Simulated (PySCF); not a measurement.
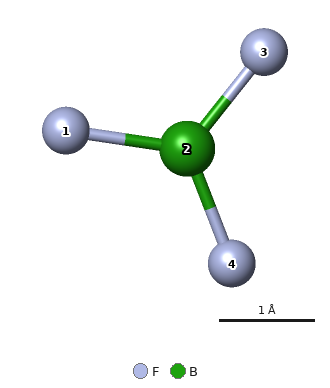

The starting structure (ball-and-stick view, seen on its broad side; atoms are numbered from 1 in the order of the input).

## Geometry relaxation of BF3

System: BF3.
Method: PBE0-D3(BJ)/def2-SVP geometry optimisation, gas phase (PySCF 2.14.0).

The input
```
{"job": {"xc": "PBE0", "basis": "def2-SVP", "d3": "d3bj", "grid": 1, "kind": "geom"}, "charge": 0, "multiplicity": 1}
F      1.174811    -0.563352     0.044905
B      0.005117     0.002333    -0.011412
F     -1.069634    -0.728676    -0.051565
F     -0.089827     1.299241    -0.027636
```

The first line tells a small driver script what to run in PySCF; the rest is the geometry in Å.

Hardware: 1 CPU thread, shared host.

Launched with:
```bash
OMP_NUM_THREADS=1 python <driver script> task.json out
```

The program's output
```
step   0  E = -323.99425642  max force = 0.011156
step   1  E = -323.99458025  max force = 0.001207
step   2  E = -323.99460086  max force = 0.000319
step   3  E = -323.99431555  max force = 0.010945
step   4  E = -323.99465161  max force = 0.004914
step   5  E = -323.99467880  max force = 0.001467
step   6  E = -323.99465151  max force = 0.000307
step   7  E = -323.99468083  max force = 0.000669
step   8  E = -323.99467768  max force = 0.000357
step   9  E = -323.99468189  max force = 0.000372
optimisation converged
```

Trajectory as extended XYZ (Å, eV, eV/Å), 10 frames, from step=0 to step=9
```
4
Properties=species:S:1:pos:R:3:forces:R:3 step=0 energy=-8816.33278
F     1.1748   -0.5634    0.0449    0.5309  -0.2340   0.0252
B     0.0051    0.0023   -0.0114    0.0080   0.0006   0.0059
F    -1.0696   -0.7287   -0.0516   -0.4971  -0.3403  -0.0247
F    -0.0898    1.2992   -0.0276   -0.0418   0.5737  -0.0064
4
Properties=species:S:1:pos:R:3:forces:R:3 step=1 energy=-8816.34159
F     1.1920   -0.5530    0.0491   -0.0579   0.0302  -0.0045
B     0.0050    0.0016   -0.0109    0.0016   0.0020  -0.0026
F    -1.0704   -0.7482   -0.0605    0.0587   0.0299   0.0019
F    -0.1058    1.3084   -0.0229   -0.0024  -0.0621   0.0052
4
Properties=species:S:1:pos:R:3:forces:R:3 step=2 energy=-8816.34215
F     1.1966   -0.5411    0.0444   -0.0121   0.0164  -0.0067
B     0.0050    0.0018   -0.0111    0.0000  -0.0039   0.0009
F    -1.0618   -0.7584   -0.0636    0.0142   0.0007  -0.0007
F    -0.1191    1.3065   -0.0150   -0.0021  -0.0132   0.0065
4
Properties=species:S:1:pos:R:3:forces:R:3 step=3 energy=-8816.33439
F     1.2596   -0.3329   -0.0590    0.5628  -0.1759  -0.0302
B     0.0044    0.0029   -0.0124   -0.0209  -0.0077   0.0122
F    -0.9152   -0.9116   -0.1193   -0.3832  -0.3389  -0.0286
F    -0.3283    1.2510    0.1450   -0.1587   0.5226   0.0466
4
Properties=species:S:1:pos:R:3:forces:R:3 step=4 energy=-8816.34353
F     1.2335   -0.4382   -0.0099    0.2126  -0.0906  -0.0119
B     0.0047    0.0022   -0.0117   -0.0036  -0.0002  -0.0012
F    -0.9905   -0.8403   -0.0867   -0.1716  -0.1619  -0.0161
F    -0.2269    1.2852    0.0630   -0.0374   0.2527   0.0292
4
Properties=species:S:1:pos:R:3:forces:R:3 step=5 energy=-8816.34427
F     1.2217   -0.4776    0.0156    0.0699  -0.0018  -0.0186
B     0.0048    0.0027   -0.0117    0.0001  -0.0185   0.0076
F    -1.0170   -0.8127   -0.0789   -0.0690  -0.0551  -0.0083
F    -0.1887    1.2965    0.0297   -0.0010   0.0755   0.0193
4
Properties=species:S:1:pos:R:3:forces:R:3 step=6 energy=-8816.34353
F     1.2137   -0.4999    0.0329   -0.0046  -0.0040  -0.0152
B     0.0042    0.0014   -0.0109    0.0048   0.0140  -0.0042
F    -1.0356   -0.7941   -0.0747    0.0151   0.0029   0.0035
F    -0.1616    1.3014    0.0075   -0.0153  -0.0129   0.0158
4
Properties=species:S:1:pos:R:3:forces:R:3 step=7 energy=-8816.34433
F     1.2216   -0.4787    0.0181    0.0344  -0.0095  -0.0175
B     0.0045    0.0020   -0.0114    0.0005   0.0020   0.0004
F    -1.0198   -0.8117   -0.0791   -0.0255  -0.0266  -0.0026
F    -0.1856    1.2973    0.0271   -0.0094   0.0341   0.0197
4
Properties=species:S:1:pos:R:3:forces:R:3 step=8 energy=-8816.34424
F     1.2208   -0.4823    0.0209    0.0047   0.0040  -0.0183
B     0.0045    0.0020   -0.0113   -0.0029  -0.0021   0.0003
F    -1.0225   -0.8094   -0.0788    0.0029  -0.0030  -0.0003
F    -0.1821    1.2985    0.0239   -0.0048   0.0011   0.0183
4
Properties=species:S:1:pos:R:3:forces:R:3 step=9 energy=-8816.34436
F     1.2219   -0.4789    0.0181    0.0182  -0.0030  -0.0178
B     0.0045    0.0020   -0.0114   -0.0004   0.0011   0.0002
F    -1.0200   -0.8119   -0.0792   -0.0108  -0.0143  -0.0015
F    -0.1856    1.2976    0.0271   -0.0069   0.0161   0.0191
```

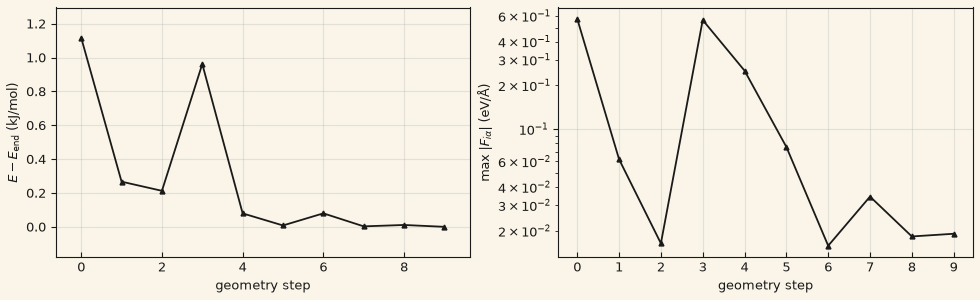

Progress of the relaxation, step by step (steps are counted from 0). After 9 geometry steps the energy has fallen by 1.12 kJ/mol. Largest force component: 0.57 eV/Å at the start, 0.019 eV/Å at the end. The largest move after the best rigid fit is that of F3, 0.010 Å. Largest moves by element: F 0.010 Å, B 0.001 Å. Distances before and after: B2–F3 1.300 → 1.310 Å. (Atoms are counted from 1 in the order of the input.)

Results in brief

```json
{"quantity": "outcome", "value": "converged"}
{"quantity": "total energy", "value": "−323.994682 hartree"}
{"quantity": "dipole moment", "value": "0.00 D"}
{"quantity": "point group", "value": "D3h"}
{"quantity": "wall time", "value": "12 s"}
{"quantity": "peak memory", "value": "0.29 GiB"}
```

Hardware used: one thread of Arm Neoverse N1. The machine was shared with other jobs.
